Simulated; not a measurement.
**Fe(100) / 2 layers LiF / Fe(100): current against voltage**

Wanted: I(V), the biased transmission and the potential profile of Fe(100) / 2 layers LiF / Fe(100).

Calculated with an electronic-structure code; plane-wave DFT, PBE+D3(BJ), PAW files, collinear spin; relaxation of a short slab with its lowest layers held; PAW set soft_1, in the first sound run; inputs show where later runs differ.

**1. Starting point**

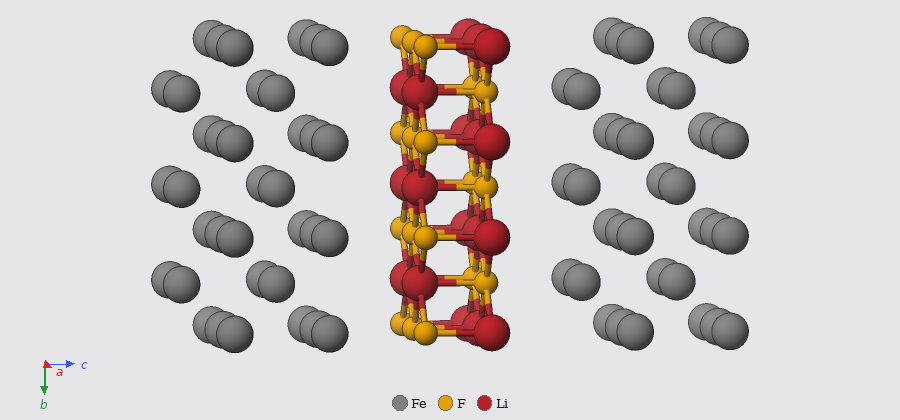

The starting structure, seen from the side, with the c axis across the page (iron grey, fluorine orange, lithium red). 2×3×1 cells are drawn. Some periodic images of atoms are drawn too.

The cell holds 12 atoms: 8 Fe, 2 F and 2 Li. Its edges and angles: a = 2.866 Å, b = 2.866 Å, c = 31.399 Å, α = 90.0°, β = 90.0°, γ = 90.0°. It derives from LiF and Fe. Vacuum lies along c.

**2. Relaxing the junction's middle**

The distances at the junction aren't known in advance. A short slab of four layers a side finds them cheaply; its lowest layers are held. D3(BJ) dispersion is added in case the barrier binds weakly; it also acts between the metal's atoms, where it tends to overbind.

 

File input.yaml:

```yaml
crystal:
  lattice:
    - [2.8665, 0.0, 0.0]
    - [0.0, 2.8665, 0.0]
    - [0.0, 0.0, 31.3986740299]
  atoms:
    - { symbol: Fe, position: [0.5, 0.5, 0.191090872], spin: 3.0 }
    - { symbol: Fe, position: [0.0, 0.0, 0.236737704], spin: 3.0 }
    - { symbol: Fe, position: [0.5, 0.5, 0.2823845361], spin: 3.0 }
    - { symbol: Fe, position: [0.0, 0.0, 0.3280313681], spin: 3.0 }
    - { symbol: F, position: [0.0, 0.0, 0.4203919563] }
    - { symbol: Li, position: [0.5, 0.5, 0.4203919563] }
    - { symbol: F, position: [0.5, 0.5, 0.4840626077] }
    - { symbol: Li, position: [0.0, 0.0, 0.4840626077] }
    - { symbol: Fe, position: [0.5, 0.5, 0.5764231959], spin: 3.0 }
    - { symbol: Fe, position: [0.0, 0.0, 0.6220700279], spin: 3.0 }
    - { symbol: Fe, position: [0.5, 0.5, 0.66771686], spin: 3.0 }
    - { symbol: Fe, position: [0.0, 0.0, 0.713363692], spin: 3.0 }
magnetization:
  spin_polarized: true
kpoints:
  mp_grid: { grid: [9, 9, 1] }
hamiltonian:
  xc: pbe
  dispersion: d3bj
  pseudopotentials: { kind: paw, paw: { folder: soft_1 } }
scf:
  occupations: { method: fermi_dirac, width: 0.1 }
relax:
  f_tol: 0.03
  max_steps: 80
  constraints: [{ sites: [0, 1] }]
output:
  write_potential: true
  write_density: true
  volumetric_format: npy
```

Command:

```bash
$ dft run input.yaml --threads 4 --pin off --max-ram 15360MiB --backend cpu --events-out ev --progress --plain --runs-dir out
```

Numbers of over 12 decimals in the logs are rounded to 6 here.

Output:

```text
Warning: crystal.symmetry: narrowed to the stabiliser of the relax constraints — unitary ops 16 → 8; lowered at sites 0, 1, 10, 11 (the operations that carried what is held of a site onto what its image site leaves free; the constrained walk keeps no symmetry that its constraints do not admit)
Engine: dft, aarch64-unknown-linux-gnu
Pseudopotentials: kind: paw
Pseudopotential: Fe, paw, valence charge 16, recommended cutoff 420 eV (normal), soft_1/Fe.paw
Pseudopotential: F, paw, valence charge 7, recommended cutoff 420 eV (normal), soft_1/F.paw
Pseudopotential: Li, paw, valence charge 3, recommended cutoff 420 eV (normal), soft_1/Li.paw
Functional definition: PBE
  parameter kappa = 0.804
  parameter beta = 0.066725
  exchange = pbe_x(kappa = kappa, mu = beta*pi^2/3)
  correlation = pbe_c(beta = beta)
Crystal: 12 atoms, lattice volume = 257.997 Å³
Basis set: ecut = 420 eV, 5037 PW (Γ), exchange–correlation on 40×40×432 points (8 copies of the dense FFT grid, shifted against one another)
Bands: 104, of which v1, the nominal top of the filled ones, is band 74 counted from 1 (73 counted from 0)
Symmetry: 8 space group operations
k-points: 15 of 81
Non-local potential: Fe, projectors of the file, l = 0: 3, l = 1: 2, l = 2: 3, l = 3: 1
Non-local potential: F, projectors of the file, l = 0: 2, l = 1: 2, l = 2: 1
Non-local potential: Li, projectors of the file, l = 0: 3, l = 1: 2, l = 2: 1
PAW form: soft (Blöchl's): semilocal exchange-correlation on the pseudo side does not see the compensation charge
PAW one-centre angular grid: Fe, 590 points (default); XC on 64 Gauss nodes
PAW one-centre angular grid: F, 110 points (default); XC on 64 Gauss nodes
PAW one-centre angular grid: Li, 110 points (default); XC on 96 Gauss nodes
Initial density: superposition of atomic densities (neutral atoms: chi_scale 0, normalization atom)
Starting moments: Σ|m| = 24 μB on 8 of 12 sites
Initial wavefunctions: pseudopotential atomic-orbital guess
Functional: x = pbe(κ = 0.804, μ = 0.219515), c = pbe(β = 0.066725)
SCF iter   1: F=—  HF=-37873.235271 eV  |F-HF|=—  |Δ(HF+E_count)|=         —  Δρ=4.36e-2 (↑2.73e-2 ↓4.36e-2)  dr2=2.16e1  dr2_m=9.98e-1  M=22.981 μB ∫|m|=23.272 μB  β_m=0.30  ethr=3.10e-3  ⟨swp⟩=8.1  Hψ=13943  notcnv=0  defer=133
Mixer restart at iter 1: flushing history
preconditioner: auto → LDOS  [metal: Δε(μ)=0.018 eV  Ē_g=7.906 eV  σ=0.100 eV  W_gap=0.04  n_scr=68 (ndim 8)  ℏωp=20.2 eV  f_vac=0.377  D(μ)=10.07/eV (n_scr^D=86)]
spin=Collinear: LDOS preconditioning applied to the charge; magnetization (m = ρ↑ − ρ↓) channel mixes plain (no charge-response kernel on spin).
SCF iter   2: F=—  HF=-37870.244830 eV  |F-HF|=—  |Δ(HF+E_count)|=    2.99e0  Δρ=2.29e-2 (↑1.52e-2 ↓2.29e-2)  dr2=4.85e0  dr2_m=5.78e-1  M=22.981 μB ∫|m|=23.432 μB  β_m=0.39  ethr=3.10e-3  ⟨swp⟩=2.5  Hψ=5416  notcnv=0  defer=324
SCF iter   3: F=—  HF=-37872.293602 eV  |F-HF|=—  |Δ(HF+E_count)|=    2.05e0  Δρ=1.07e-2 (↑6.20e-3 ↓1.07e-2)  dr2=3.16e-1  dr2_m=1.23e-1  M=22.704 μB ∫|m|=23.349 μB  β_m=0.44  ethr=3.10e-3  ⟨swp⟩=2.4  Hψ=5217  notcnv=0  defer=314
SCF iter   4: F=—  HF=-37873.154468 eV  |F-HF|=—  |Δ(HF+E_count)|=   8.61e-1  Δρ=4.64e-3 (↑4.13e-3 ↓4.64e-3)  dr2=5.26e-2  dr2_m=3.12e-2  M=22.460 μB ∫|m|=23.260 μB  β_m=0.69  ethr=2.14e-4  ⟨swp⟩=2.1  Hψ=5253  notcnv=0  defer=313
SCF iter   5: F=—  HF=-37873.523259 eV  |F-HF|=—  |Δ(HF+E_count)|=         —  Δρ=3.99e-3 (↑3.52e-3 ↓3.99e-3)  dr2=1.87e-2  dr2_m=2.92e-2  M=22.111 μB ∫|m|=23.031 μB  β_m=0.69  ethr=3.56e-5  ⟨swp⟩=2.1  Hψ=5553  notcnv=0  defer=313
SCF iter   6: F=—  HF=-37873.534594 eV  |F-HF|=—  |Δ(HF+E_count)|=   1.13e-2  Δρ=1.37e-3 (↑1.37e-3 ↓1.30e-3)  dr2=2.20e-3  dr2_m=3.46e-3  M=22.056 μB ∫|m|=23.004 μB  β_m=0.83  ethr=1.26e-5  ⟨swp⟩=2.0  Hψ=4577  notcnv=0  defer=313
SCF iter   7: F=—  HF=-37873.534954 eV  |F-HF|=—  |Δ(HF+E_count)|=   3.61e-4  Δρ=8.70e-4 (↑8.70e-4 ↓7.71e-4)  dr2=3.38e-3  dr2_m=6.15e-4  M=22.058 μB ∫|m|=22.998 μB  β_m=0.70  ethr=1.49e-6  ⟨swp⟩=2.6  Hψ=5789  notcnv=0  defer=311
SCF iter   8: F=—  HF=-37873.534091 eV  |F-HF|=—  |Δ(HF+E_count)|=   8.63e-4  Δρ=2.26e-4 (↑2.26e-4 ↓1.38e-4)  dr2=1.48e-4  dr2_m=4.16e-5  M=22.056 μB ∫|m|=22.996 μB  β_m=0.66  ethr=1.49e-6  ⟨swp⟩=2.1  Hψ=4728  notcnv=0  defer=311
SCF iter   9: F=—  HF=-37873.534071 eV  |F-HF|=—  |Δ(HF+E_count)|=   1.98e-5  Δρ=1.01e-4 (↑1.01e-4 ↓7.14e-5)  dr2=3.62e-5  dr2_m=6.99e-6  M=22.056 μB ∫|m|=22.995 μB  β_m=0.63  ethr=1.00e-7  ⟨swp⟩=2.6  Hψ=5436  notcnv=0  defer=305
SCF iter  10: F=—  HF=-37873.534074 eV  |F-HF|=—  |Δ(HF+E_count)|=   2.41e-6  Δρ=2.86e-5 (↑2.83e-5 ↓2.86e-5)  dr2=5.36e-6  dr2_m=7.77e-7  M=22.056 μB ∫|m|=22.994 μB  β_m=0.59  ethr=2.45e-8  ⟨swp⟩=2.4  Hψ=5098  notcnv=0  defer=305
SCF iter  11: F=-37873.534068 eV  HF=-37873.534075 eV  |F-HF|=6.54e-6  |Δ(HF+E_count)|=   8.31e-7  Δρ=3.33e-5 (↑1.61e-5 ↓3.33e-5)  dr2=7.34e-6  dr2_m=6.16e-7  M=22.056 μB ∫|m|=22.994 μB  ethr=3.62e-9  ⟨swp⟩=8.5  Hψ=21694  notcnv=0
WARN: dispersion: an atom stands within reach of a switch of its C6 between two reference coordination numbers of its element: through that C6 alone, e_disp changes by 0.025 eV or more while the distances to its neighbours run over a stretch of 0.05 Å that contains this geometry (sites counted from 0 in the run's list of atoms or, in a supercell that it derives, in that cell's: here a list of 12) — site 0 (Fe): coordination number 5.412 (about 4.92 to 5.90 with every neighbour 0.05 Å farther or nearer), switch near 5.393 between the references 9.138 (weight 0.76) and 1.648 (weight 0.24), e_disp changing by some 0.15 eV; [rest of the remark cut]
SCF 1 converged in 11 iterations: F = -37873.534068 eV  dr2 = 7.34e-6
  greatest PAW one-centre occupation: 1.001 electrons in one spin orbital (limit 2), on the Fe atom at site 3 (counted from 0), in its partial waves of l = 1
relax step   1: F+E_penalty+E_count = -37873.53406801 eV  Δ(F+E_penalty+E_count) = +0.000e0 eV  max|allowed force component| = 4.720e0 eV/Å  Δτ_max = 0.0000 Å  (11 SCF iters, dr2 threshold 2.25e-5 eV, accepted)
Initial density: handed on by an earlier stage of this run
Starting moments: Σ|m| = 24 μB on 8 of 12 sites; this step starts from the density that it was given
Initial wavefunctions: those handed on with the density
iter 1 solved again at ethr=6.18e-4 eV; its pass at ethr=3.10e-3 eV (dr2=9.15e-1 eV) is discarded
SCF iter   1: F=—  HF=-37873.560063 eV  |F-HF|=—  |Δ(HF+E_count)|=         —  Δρ=1.09e-2 (↑8.18e-3 ↓1.09e-2)  dr2=9.05e-1  dr2_m=1.66e-1  M=22.188 μB ∫|m|=23.152 μB  β_m=0.30  ethr=6.18e-4  ⟨swp⟩=1.2  Hψ=12741  notcnv=0  defer=274
[...]
relax step  28: F+E_penalty+E_count = -37874.03804359 eV  Δ(F+E_penalty+E_count) = -2.814e-4 eV  max|allowed force component| = 3.891e-2 eV/Å  Δτ_max = 0.0062 Å  (9 SCF iters, accepted)
relax step  29: F+E_penalty+E_count = -37874.03804498 eV  Δ(F+E_penalty+E_count) = -1.389e-6 eV  max|allowed force component| = 4.619e-2 eV/Å  Δτ_max = 0.0079 Å  (9 SCF iters, accepted)
relax step  30: F+E_penalty+E_count = -37874.03809862 eV  Δ(F+E_penalty+E_count) = -5.364e-5 eV  max|allowed force component| = 1.179e-2 eV/Å  Δτ_max = 0.0029 Å  (6 SCF iters, dr2 threshold 9.88e-7 eV, accepted)
iter 1 solved again at ethr=5.44e-11 eV; its pass at ethr=3.10e-3 eV (dr2=8.05e-8 eV) is discarded
SCF iter   1: F=—  HF=-37874.038099 eV  |F-HF|=—  |Δ(HF+E_count)|=         —  Δρ=5.87e-6 (↑5.87e-6 ↓2.10e-6)  dr2=8.06e-8  dr2_m=2.43e-8  M=21.726 μB ∫|m|=22.688 μB  β_m=0.65  ethr=5.44e-11  ⟨swp⟩=1.1  Hψ=7445  notcnv=0  defer=302
preconditioner: auto → LDOS  [metal: Δε(μ)=0.012 eV  Ē_g=8.503 eV  σ=0.100 eV  W_gap=0.03  n_scr=18 (ndim 8)  ℏωp=20.7 eV  f_vac=0.429  D(μ)=10.71/eV (n_scr^D=94)]
spin=Collinear: LDOS preconditioning applied to the charge; magnetization (m = ρ↑ − ρ↓) channel mixes plain (no charge-response kernel on spin).
SCF iter   2: F=—  HF=-37874.038099 eV  |F-HF|=—  |Δ(HF+E_count)|=   9.36e-9  Δρ=3.27e-6 (↑3.27e-6 ↓2.35e-6)  dr2=8.09e-8  dr2_m=7.06e-9  M=21.726 μB ∫|m|=22.688 μB  β_m=0.38  ethr=5.44e-11  ⟨swp⟩=2.0  Hψ=5443  notcnv=0  defer=302
SCF iter   3: F=—  HF=-37874.038099 eV  |F-HF|=—  |Δ(HF+E_count)|=   1.34e-8  Δρ=3.84e-6 (↑9.58e-7 ↓3.84e-6)  dr2=1.35e-7  dr2_m=1.29e-8  M=21.726 μB ∫|m|=22.688 μB  β_m=0.60  ethr=5.44e-11  ⟨swp⟩=2.0  Hψ=4967  notcnv=0  defer=302
SCF iter   4: F=-37874.038099 eV  HF=-37874.038099 eV  |F-HF|=1.19e-8  |Δ(HF+E_count)|=   2.15e-9  Δρ=9.06e-7 (↑9.06e-7 ↓7.47e-7)  dr2=1.19e-8  dr2_m=7.14e-10  M=21.726 μB ∫|m|=22.688 μB  ethr=5.44e-11  ⟨swp⟩=7.0  Hψ=16653  notcnv=0
WARN: dispersion: an atom stands within reach of a switch of its C6 between two reference coordination numbers of its element: through that C6 alone, e_disp changes by 0.025 eV or more while the distances to its neighbours run over a stretch of 0.05 Å that contains this geometry (sites counted from 0 in the run's list of atoms or, in a supercell that it derives, in that cell's: here a list of 12) — site 0 (Fe): coordination number 5.334 (about 4.85 to 5.82 with every neighbour 0.05 Å farther or nearer), switch near 5.393 between the references 1.648 (weight 0.97) and 9.138 (weight 0.03), e_disp changing by some 0.15 eV; [rest of the remark cut]
SCF 31 converged in 4 iterations: F = -37874.038099 eV  dr2 = 1.19e-8
relax step  31: F+E_penalty+E_count = -37874.03809876 eV  Δ(F+E_penalty+E_count) = -1.395e-7 eV  max|allowed force component| = 1.175e-2 eV/Å  Δτ_max = 0.0000 Å  (4 SCF iters, accepted)
NSCF: frozen V_eff on 15 k-points
the band table was solved once a step of the walk had ended and its energy, with any forces and stress, was formed, with the checks that follow a solve (16319 applications of the Hamiltonian). They found nothing against the state; the energy, forces and stress were not computed again (output.eigenvalues in the input reference)
WARN: The output density's exchange-correlation potential varies sharply where the density is thin. Do not read a vacuum level from v_tot or v_xc, or from such a field of the output density. On a cell that repeats whose density bears no net charge and no dipole along the vacuum's axis use v_es (v_loc + v_h of the components); under efield.dipole_correction with no amplitude use v_es + v_field, which holds any externa [...]
an SCF from antiferromagnetic starting moments (-3.03, -3.00, -3.00, -3.00, 0.00, 0.00, 0.00, 0.00, 3.00, 3.00, 3.00, 3.03 Bohr magnetons, atom by atom) was not made, so that it is not known whether that order lies lower: the deck asks for what bars it, or types moments that do (magnetization.spin_polarized, in the input reference, names some of the keys), or the run goes by scf.lower_state_search: light, the default, which as a rule tries one only behind a close that has lost an order of both signs, or on which an open d or half-filled 4f shell of a PAW file has lost a moment that was set nearer to Hund's than to what is left; [rest of the remark cut]
SCF converged after 4 iterations
Magnetization: 21.7261 μB (84.8630 up, 63.1370 down)
Absolute magnetization: 22.6892 μB (∫|ρ↑−ρ↓|, with the PAW one-centre terms)
Spin contamination: 0.4173 ħ² per cell (⟨S²⟩ above its minimum at these occupations)
Per-site moments (μB) at R_I (Å): [(2.961408, 1.024016), (2.524034, 1.024016), (2.418566, 0.996665), (2.815793, 0.950530), (0.024445, 0.832575), (-0.0016264, 0.834265), (0.024443, 0.834265), (-0.00164054, 0.832575), (2.815848, 0.948511), (2.414614, 0.997446), (2.522868, 1.026082), (2.966677, 1.026082)]
Free energy (F): -37874.038099 eV
Harris-Foulkes:  -37874.038099 eV  (|F-HF|=1.19e-8)
Internal energy: -37873.691515 eV  (E = F + TS)
E sigma→0 (E₀):  -37873.864807 eV
Entropy (-TS):   -0.346583 eV (-28.882 meV/atom)
Fermi energy:    5.520058 eV
--- Per-component energies (eV) ---
  E_band       = -3622.140149
  E_kinetic    = 3056.614553
  E_local      = -255928.024445  (includes V_loc(G=0)·N_el)
  E_nonlocal   = 2473.513691
  E_hartree    = 125462.161331
  E_xc         = -1047.588842
  E_vxc        = -1344.582760  (∫ρ·V_xc dr)
  E_paw        = -11527.244651  (= ΣΔE_a)
  E_vpaw       = -2803.975312  (= ΣTr[D̂ρ^β])
  E_aug_tail   = -0.006340  (compensation charges beyond the density's cutoff)
  E_ewald      = 99639.862837
  E_disp       = -2.979647  (pairwise vdW)
  E_smearing   = -0.346583  (= −TS)
  E_closure    = 0.000000  (closes the sum)
  Σ components = -37874.038099   (vs F -37874.038099, Δ=0.00e0)
--- Forces (eV/Å), atoms counted from 1 ---
  atom   1  Fe     0.00000000     0.00000000    -0.27146993
  atom   2  Fe     0.00000000     0.00000000     0.27111252
  atom   3  Fe    -0.00000000     0.00000000     0.00623398
  atom   4  Fe     0.00000000     0.00000000    -0.00405491
  atom   5  F      0.00000000     0.00000000    -0.00045975
  atom   6  Li    -0.00000000     0.00000000    -0.00183782
  atom   7  F      0.00000000     0.00000000    -0.00042903
  atom   8  Li     0.00000000     0.00000000     0.00215308
  atom   9  Fe     0.00000000     0.00000000    -0.00119232
  atom  10  Fe     0.00000000     0.00000000     0.00831517
  atom  11  Fe    -0.00000000     0.00000000     0.00342901
  atom  12  Fe    -0.00000000     0.00000000    -0.01175057
  max |Σ_I F_I| component: 4.94e-5 eV/Å
--- Band table (eV; the first three rows and the last of 30) ---
  k-point 0 ↑: bands = [... 70 lower, 3.7408, 3.7408, 3.7539, 3.7539, 3.9333, 3.9378, 4.2429, 4.3463, ... 26 higher]
  k-point 1 ↑: bands = [... 70 lower, 3.8264, 3.8394, 4.0005, 4.0048, 4.0186, 4.0326, 4.2519, 4.3012, ... 26 higher]
  k-point 2 ↑: bands = [... 70 lower, 3.9145, 3.9281, 4.0647, 4.0746, 4.1622, 4.1873, 4.2448, 4.2534, ... 26 higher]
  k-point 14 ↓: bands = [... 70 lower, 6.9987, 7.0106, 7.3596, 7.3630, 7.3818, 7.3838, 7.4510, 7.4622, ... 26 higher]
--- Relaxed structure (31 steps of the walk, 25 accepted, 0 SCFs on fresh bases) ---
  F+E_penalty+E_count = -37874.03809876 eV   max|allowed force component| = 1.175e-2 eV/Å
  atoms:
    - { symbol: Fe, position: [0.5, 0.5, 0.191091] }
    - { symbol: Fe, position: [0.0, 0.0, 0.236738] }
    - { symbol: Fe, position: [0.5, 0.5, 0.284452] }
    - { symbol: Fe, position: [0, 0.0, 0.326335] }
    - { symbol: F, position: [0, 0.0, 0.399724] }
    - { symbol: Li, position: [0.5, 0.5, 0.397648] }
    - { symbol: F, position: [0.5, 0.5, 0.462061] }
    - { symbol: Li, position: [0, 0.0, 0.464005] }
    - { symbol: Fe, position: [0.5, 0.5, 0.535294] }
    - { symbol: Fe, position: [0, 0.0, 0.577287] }
    - { symbol: Fe, position: [0.5, 0.5, 0.624461] }
    - { symbol: Fe, position: [0, 0.0, 0.670383] }
```

The job ended after 15 min (4 threads of Arm Neoverse V1, shared host; peak memory 1.1 GiB).

The steps of the relaxation (22 of 31):

| step | energy less that of the first step (eV) | largest force component (eV/Å) |
| --- | --- | --- |
| 1 | 0.0000 | 4.7201 |
| 2 | -0.0310 | 1.2679 |
| 4 | -0.2277 | 0.8885 |
| 5 | -0.1883 | 0.1739 |
| 7 | -0.1887 | 0.1130 |
| 8 | -0.1854 | 1.4862 |
| 10 | -0.3205 | 0.0969 |
| 11 | -0.3387 | 0.0932 |
| 12 | -0.3655 | 0.0897 |
| 14 | -0.4249 | 0.6358 |
| 15 | -0.4146 | 0.7978 |
| 17 | -0.4533 | 0.5086 |
| 18 | -0.4479 | 4.9447 |
| 20 | -0.4744 | 0.4482 |
| 21 | -0.4896 | 0.1916 |
| 22 | -0.5000 | 0.5012 |
| 24 | -0.5030 | 0.0945 |
| 25 | -0.5033 | 0.0771 |
| 27 | -0.5031 | 0.1150 |
| 28 | -0.5040 | 0.0389 |
| 30 | -0.5040 | 0.0118 |
| 31 | -0.5040 | 0.0118 |

Relaxation steps 5, 7, 8, 15, 18, 27 were tried and not accepted.

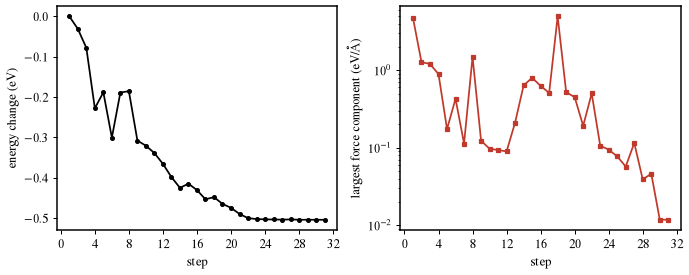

Energy and largest force along the relaxation.

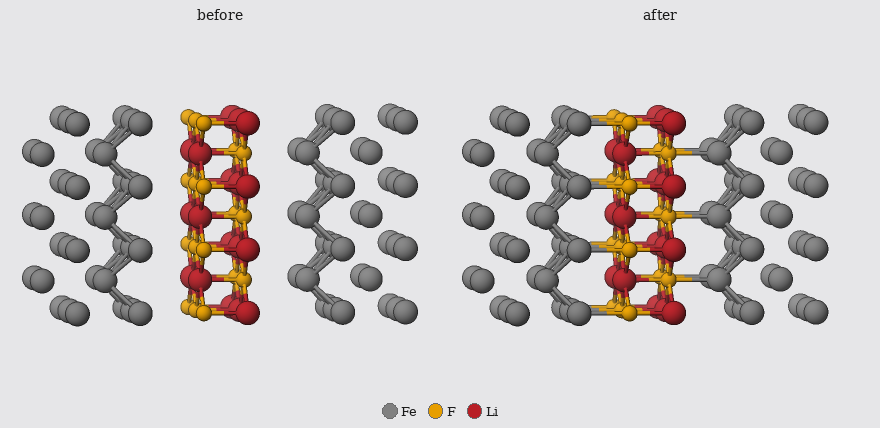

The structure before and after the relaxation, drawn at the same scale.

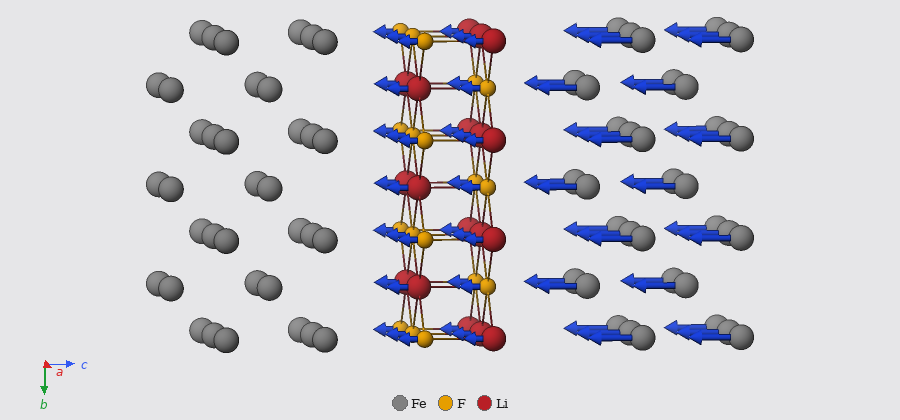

Displacements in the relaxation, scaled; the longest in the cell stands for 1.41 Å. 2×3×1 cells are drawn. Some periodic images of atoms are drawn too.

The atoms that moved most (Å):

| atom | dx | dy | dz | length |
| --- | --- | --- | --- | --- |
| Fe10 | 0.000 | 0.000 | -1.406 | 1.406 |
| Fe11 | 0.000 | 0.000 | -1.358 | 1.358 |
| Fe12 | 0.000 | 0.000 | -1.350 | 1.350 |
| Fe9 | 0.000 | 0.000 | -1.291 | 1.291 |
| Li6 | 0.000 | 0.000 | -0.714 | 0.714 |
| F7 | 0.000 | 0.000 | -0.691 | 0.691 |
| F5 | 0.000 | 0.000 | -0.649 | 0.649 |
| Li8 | 0.000 | 0.000 | -0.630 | 0.630 |

This step gave:

* free energy: -37874.0381 eV
* energy at zero smearing: -37873.8648 eV
* Fermi energy: 5.520 eV
* total moment: 21.73 μB
* absolute magnetization: 22.69 μB

One spacing between layers goes from 2.90 Å at the start to 2.24 Å. The largest force component on a free atom ends at 0.012 eV/Å, under the tolerance of 0.03, after 31 steps.

[end of part 1 of 3]

[Logs are printed without paths, hosts, clocks, repeated set-up lines and the standing remarks that a program may print on its own settings, such as how far it seeks lower states.]

[Hosts, paths, dates, database ids (printed as entryN), source tags and the programs' standing remarks are cut or masked in the printed files.]
